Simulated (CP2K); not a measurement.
**GeH3 (SMILES [GeH3]) at U-revPBE-D3(BJ)/TZV2P-MOLOPT-PBE-GTH (core potential)**

What is the vertical doublet–quartet gap of GeH3 at U-revPBE-D3(BJ)/TZV2P-MOLOPT-PBE-GTH (core potential)? 

The calculation is run with CP2K 2026.2.

1 further run of the same task is left out (set aside as unsound or not needed).

### Step 1. The system as given

GeH3: 4 atoms, total charge 0, spin state doublet. As SMILES, `[GeH3]`. The coordinates come from a PBE0-D4/def2-TZVP relaxation.

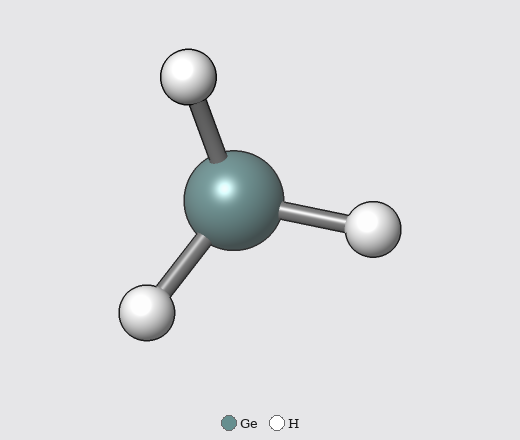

Viewed from a chosen angle; germanium teal, hydrogen white.

### Step 2. The energy at U-revPBE-D3(BJ)/TZV2P-MOLOPT-PBE-GTH (core potential)

Contents of mol.inp:

```
&GLOBAL
  PROJECT_NAME mol
  RUN_TYPE ENERGY
  PRINT_LEVEL MEDIUM
&END

&FORCE_EVAL
  METHOD QUICKSTEP
  &DFT
    BASIS_SET_FILE_NAME BASIS_MOLOPT_UZH
    POTENTIAL_FILE_NAME POTENTIAL_UZH
    CHARGE 0
    MULTIPLICITY 2
    UNRESTRICTED_KOHN_SHAM T
    &QS
      METHOD GPW
      EPS_DEFAULT 1.0E-10
    &END
    &MGRID
      CUTOFF 400
      REL_CUTOFF 50
      NGRIDS 4
    &END
    &POISSON
      PERIODIC NONE
      POISSON_SOLVER MULTIPOLE
    &END
    &SCF
      SCF_GUESS ATOMIC
      EPS_SCF 1.0E-05
      MAX_SCF 40
      &OT ON
        MINIMIZER DIIS
        PRECONDITIONER FULL_ALL
      &END
      &OUTER_SCF
        EPS_SCF 1.0E-05
        MAX_SCF 2
      &END
    &END
    &XC
      &XC_FUNCTIONAL
        &PBE
          PARAMETRIZATION REVPBE
        &END
      &END
      &VDW_POTENTIAL
        POTENTIAL_TYPE PAIR_POTENTIAL
        &PAIR_POTENTIAL
          TYPE DFTD3(BJ)
          PARAMETER_FILE_NAME dftd3.dat
          REFERENCE_FUNCTIONAL revPBE
          R_CUTOFF 15
        &END
      &END
    &END
    &PRINT
      &MOMENTS
        PERIODIC F
        REFERENCE COM
        MAX_MOMENT 1
      &END
      &MO_CUBES
        NLUMO 2
        NHOMO -1
        WRITE_CUBE F
      &END
      &HIRSHFELD OFF
      &END
    &END
  &END
  &SUBSYS
    &CELL
      ABC [angstrom] 8.9 9.4 8.8
      PERIODIC NONE
    &END
    &COORD
      Ge     0.214600    -0.125900    -0.249400
      H      1.055000     0.109600     1.018300
      H     -0.882800    -1.175900    -0.000100
      H     -0.386800     1.192200    -0.768800
    &END
    &TOPOLOGY
      &CENTER_COORDINATES
      &END
    &END
    &KIND Ge
      BASIS_SET TZV2P-MOLOPT-PBE-GTH-q4
      POTENTIAL GTH-PBE-q4
    &END
    &KIND H
      BASIS_SET TZV2P-MOLOPT-PBE-GTH-q1
      POTENTIAL GTH-PBE-q1
    &END
  &END
&END
```

Started as:

```bash
$ OMP_NUM_THREADS=1 cp2k.psmp -i mol.inp -o mol.out
```

Standard output:

```text
CP2K| version string:                                       CP2K version 2026.2
[...]
 GLOBAL| Method name                                                        CP2K
[...]
 GLOBAL| Run type                                                         ENERGY
[...]
 DFT| Spin unrestricted (spin-polarized) Kohn-Sham calculation               UKS
 DFT| Multiplicity                                                             2
[...]
 DFT| Charge                                                                   0
[...]
 FUNCTIONAL| PBE:
[...]
 QS| Method:                                                                 GPW
[...]
 QS| Density cutoff [a.u.]:                                                200.0
[...]
 QS| Relative density cutoff [a.u.]:                                        25.0
[...]
                             - Atoms:                                          4
[...]
                             - Spherical basis functions:                     71
[...]
 Number of electrons:                                                          4
[...]
     1 OT DIIS     0.15E+00    5.7     0.08272024        -5.0146211429 -5.01E+00
[...]
    15 OT DIIS     0.15E+00    5.6     0.00000803        -5.6337553736 -3.34E-08
  *** SCF run converged in    15 steps ***
[...]
  Overlap energy of the core charge distribution:               0.00000186759066
  Self energy of the core charge distribution:                -12.57041856013782
  Core Hamiltonian energy:                                      3.36276950113818
  Hartree energy:                                               5.75237380887527
  Exchange-correlation energy:                                 -2.17503890855569
  Dispersion energy:                                           -0.00344308248939
  Total energy:                                                -5.63375537357880
[...]
                     Mulliken Population Analysis
 #  Atom  Element  Kind  Atomic population (alpha,beta) Net charge  Spin moment
       1     Ge       1         2.289061     1.425201     0.285738     0.863861
       2     H        2         0.570159     0.524793    -0.094952     0.045366
       3     H        2         0.570328     0.524937    -0.095264     0.045391
       4     H        2         0.570452     0.525070    -0.095522     0.045382
 # Total charge and spin        4.000000     3.000000    -0.000000     1.000000
[...]
  Dipole moment [Debye]
    X=  0.6573842E-02 Y= -0.4456587E-02 Z=  0.5392683E-03  Total=      0.0079604
[...]
 HOMO - LUMO gap [eV] :    4.953505
 ENERGY| Total FORCE_EVAL ( QS ) energy [hartree]             -5.633755373578796
[...]
```

It took 97 s on 1 thread of Intel Xeon at 2.50GHz (Skylake/Cascade Lake), shared host; peak memory 0.83 GiB.

### Step 3. The quartet, same level

Contents of qs.inp:

```
&global
  project_name qs
  run_type ENERGY
  print_level MEDIUM
&end global

&force_eval
  method QUICKSTEP
  &dft
    basis_set_file_name BASIS_MOLOPT_UZH
    potential_file_name POTENTIAL_UZH
    charge 0
    multiplicity 4
    lsd T
    &qs
      method GPW
      eps_default 1.0E-10
    &end qs
    &mgrid
      cutoff 400
      rel_cutoff 50
      ngrids 4
    &end mgrid
    &poisson
      periodic NONE
      poisson_solver MULTIPOLE
    &end poisson
    &scf
      scf_guess ATOMIC
      eps_scf 1.0E-05
      max_scf 40
      &ot ON
        minimizer DIIS
        preconditioner FULL_ALL
      &end ot
      &outer_scf
        eps_scf 1.0E-05
        max_scf 2
      &end outer_scf
    &end scf
    &xc
      &xc_functional
        &pbe
          parametrization REVPBE
        &end pbe
      &end xc_functional
      &vdw_potential
        potential_type PAIR_POTENTIAL
        &pair_potential
          type DFTD3(BJ)
          parameter_file_name dftd3.dat
          reference_functional revPBE
          r_cutoff 15
        &end pair_potential
      &end vdw_potential
    &end xc
    &print
      &moments
        periodic F
        reference COM
        max_moment 1
      &end moments
      &mo_cubes
        nlumo 2
        nhomo -1
        write_cube F
      &end mo_cubes
      &hirshfeld OFF
      &end hirshfeld
    &end print
  &end dft
  &subsys
    &cell
      abc [angstrom] 8.9 9.4 8.8
      periodic NONE
    &end cell
    &coord
      Ge     4.578500     4.565950     4.025850
      H      5.418900     4.801450     5.293550
      H      3.481100     3.515950     4.275150
      H      3.977100     5.884050     3.506450
    &end coord
    &kind Ge
      basis_set TZV2P-MOLOPT-PBE-GTH-q4
      potential GTH-PBE-q4
    &end kind
    &kind H
      basis_set TZV2P-MOLOPT-PBE-GTH-q1
      potential GTH-PBE-q1
    &end kind
  &end subsys
&end force_eval
```

Started as:

```bash
$ OMP_NUM_THREADS=1 cp2k.psmp qs.inp > qs.out
```

Standard output:

```text
CP2K| version string:                                       CP2K version 2026.2
[...]
 GLOBAL| Method name                                                        CP2K
[...]
 GLOBAL| Run type                                                         ENERGY
[...]
 DFT| Spin unrestricted (spin-polarized) Kohn-Sham calculation               UKS
 DFT| Multiplicity                                                             4
[...]
 DFT| Charge                                                                   0
[...]
 FUNCTIONAL| PBE:
[...]
 QS| Method:                                                                 GPW
[...]
 QS| Density cutoff [a.u.]:                                                200.0
[...]
 QS| Relative density cutoff [a.u.]:                                        25.0
[...]
                             - Atoms:                                          4
[...]
                             - Spherical basis functions:                     71
[...]
 Number of electrons:                                                          5
[...]
     1 OT DIIS     0.15E+00    4.8     0.05885112        -5.0169531443 -5.02E+00
[...]
     5 OT DIIS     0.15E+00    5.3     0.00000486        -5.3453675181 -6.71E-08
  *** SCF run converged in     5 steps ***
[...]
  Overlap energy of the core charge distribution:               0.00000186759066
  Self energy of the core charge distribution:                -12.57041856013782
  Core Hamiltonian energy:                                      3.56655663235562
  Hartree energy:                                               5.81976178244596
  Exchange-correlation energy:                                 -2.15782615790615
  Dispersion energy:                                           -0.00344308248939
  Total energy:                                                -5.34536751814112
[...]
                     Mulliken Population Analysis
 #  Atom  Element  Kind  Atomic population (alpha,beta) Net charge  Spin moment
       1     Ge       1         2.723931     1.075948     0.200122     1.647983
       2     H        2         0.933492     0.097484    -0.030976     0.836007
       3     H        2         0.671104     0.413228    -0.084332     0.257876
       4     H        2         0.671474     0.413340    -0.084814     0.258134
 # Total charge and spin        5.000000     2.000000    -0.000000     3.000000
[...]
  Dipole moment [Debye]
    X=  0.7174994E+00 Y=  0.4627169E-02 Z=  0.4832878E+00  Total=      0.8650976
[...]
 HOMO - LUMO gap [eV] :    0.651860
 ENERGY| Total FORCE_EVAL ( QS ) energy [hartree]             -5.345367518141120
[...]
```

Run time: 4.1 min. Hardware: 1 thread of Intel Xeon at 2.50GHz (Skylake/Cascade Lake), shared host; peak memory 0.83 GiB.

### Step 4. Outcome

At U-revPBE-D3(BJ)/TZV2P-MOLOPT-PBE-GTH (core potential):

```
                                        quantity         value
                           doublet: total energy   -5.63376 Eh
                          doublet: dipole moment        0.01 D
     doublet: HOMO energy (highest over α and β)      -5.21 eV
      doublet: LUMO energy (lowest over α and β)      -3.34 eV
                      doublet: dispersion energy  -9.04 kJ/mol
                                   doublet: ⟨S²⟩         0.753
                           quartet: total energy   -5.34537 Eh
                          quartet: dipole moment        0.87 D
     quartet: HOMO energy (highest over α and β)      -1.07 eV
                      quartet: dispersion energy  -9.04 kJ/mol
                                   quartet: ⟨S²⟩         3.754
vertical energy of the quartet above the doublet      7.847 eV
```

In words: At this shape the quartet lies 7.85 eV (181 kcal/mol) above the doublet.
